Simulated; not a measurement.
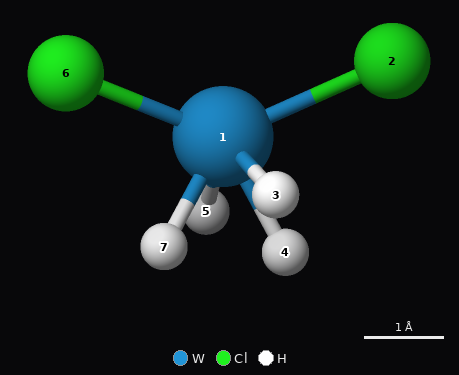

WH$_{4}$Cl$_{2}$, before the relaxation. The picture is a ball-and-stick view, seen at a tilt.

The run was meant to prepare an end point of a later path (reaction) calculation, from a guessed geometry; whether the relaxed structure still is that end point isn't judged here.

The calculation used RKS PBE-D4/def2-SVP.

Input
```yaml
crystal:
  periodic: [false, false, false]
  atoms:
    - { symbol: W, position_ang: [-0.021103, -0.392354, 0.451816] }
    - { symbol: Cl, position_ang: [0.890359, 0.371437, 2.486354] }
    - { symbol: H, position_ang: [1.472928, 0.258182, -0.021591] }
    - { symbol: H, position_ang: [0.126143, 1.189863, -0.068344] }
    - { symbol: H, position_ang: [-1.427799, 0.440864, 0.011479] }
    - { symbol: Cl, position_ang: [0.017986, -2.486201, -0.463189] }
    - { symbol: H, position_ang: [0.162785, -0.051791, -1.175225] }
basis:
  gaussian: { orbitals: def2-SVP }
hamiltonian:
  xc: pbe
  dispersion: d4
relax:
  f_tol: 0.03
  max_steps: 50
```

Run as
```bash
dft run input.yaml --threads 1 --pin off --max-ram 2048MiB --backend cpu --events-out ev --progress --plain --runs-dir out
```

Question: Predict the outcome.

Answer: H3 moves most after the best rigid fit: 0.31 Å. Largest moves by element: H 0.31 Å, Cl 0.24 Å, W 0.11 Å. Among the contacts that change: W1–Cl2 2.357 → 2.292 Å, W1–H3 1.697 → 1.669 Å, W1–H5 1.693 → 1.685 Å, W1–Cl6 2.285 → 2.292 Å. Among the angles between lasting bonds that change: Cl2–W1–H3 77.1° → 94.6°, H5–W1–H7 74.8° → 64.3°, H3–W1–Cl6 103.0° → 94.5°. After 5 accepted moves (7 points after the start) the energy has fallen by 0.110 eV. The largest force component goes from 1.1 to 0.005 eV/Å. The line search rejected the trial steps at points 3, 6 of the run, counted from 0. The run took 31 s on 1 thread of Arm Neoverse V1, with other jobs on the host, peak memory 0.12 GiB.

Step by step:

```tsv
step	E − E(0), eV	largest force component, eV/Å	note
0	0.0000	1.0808	
1	-0.0638	0.2224	
2	-0.0887	0.1416	
3	-0.0593	0.9883	rejected
4	-0.1037	0.0947	
5	-0.1077	0.1420	
6	-0.1076	0.0398	rejected
7	-0.1099	0.0050
```

The structure at the end:

```xyz
7

W     0.0860   -0.3944    0.4850
Cl    0.6740    0.4657    2.5260
H     1.4932    0.0864   -0.2737
H     0.2402    1.2229    0.0658
H    -1.3366    0.3789    0.0188
Cl    0.0693   -2.4777   -0.4694
H    -0.0049    0.0482   -1.1312
```

The end point in the same view:

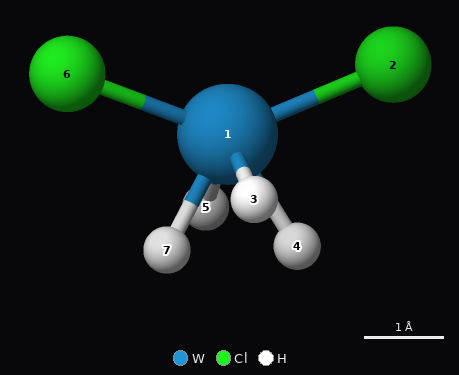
